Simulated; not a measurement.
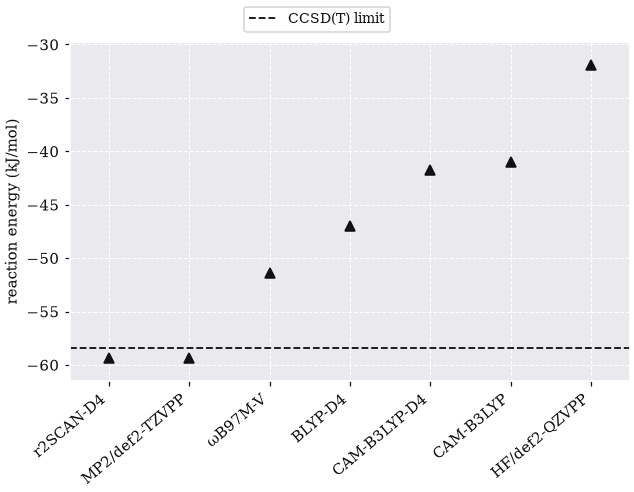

Electronic reaction energy of C₂H₇GaO (CO[CH2][GaH2]) + H₂S (S) → CH₅GaS (S[CH2][GaH2]) + CH₄O (CO) (SMILES in brackets) at several levels (functionals in def2-TZVPP unless a basis is named), isolated molecules at PBE0-D4 triple-zeta geometries, minima by their frequencies, no zero-point or thermal terms. The line is frozen-core CCSD(T) at the basis limit (MP2 extrapolated from triple and quadruple zeta, plus CCSD(T) less MP2 in a smaller set). No dispersion term is added to CAM-B3LYP. The distance of MP2/def2-TZVPP to the limit includes basis error. The limit lies 6.5 kJ/mol from CCSD(T)/def2-TZVPP, so the line itself is uncertain by a part of that.

What range do the values span, the line included?

From −59.3 kJ/mol (r2SCAN-D4) to −31.9 kJ/mol (HF/def2-QZVPP).

What do zero-point energy and temperature add?

Zero-point change 10.4 kJ/mol; at 298.15 K and 1 bar the CCSD(T) limit plus thermal terms gives an enthalpy of reaction of −51.0 and a free energy of −47.7 kJ/mol (harmonic PBE0-D4 modes, ideal gas).

Note: no scalar relativity up to krypton; outer-core shells are correlated without core-valence functions, which makes the correlated values less sure; one conformer of each flexible molecule.
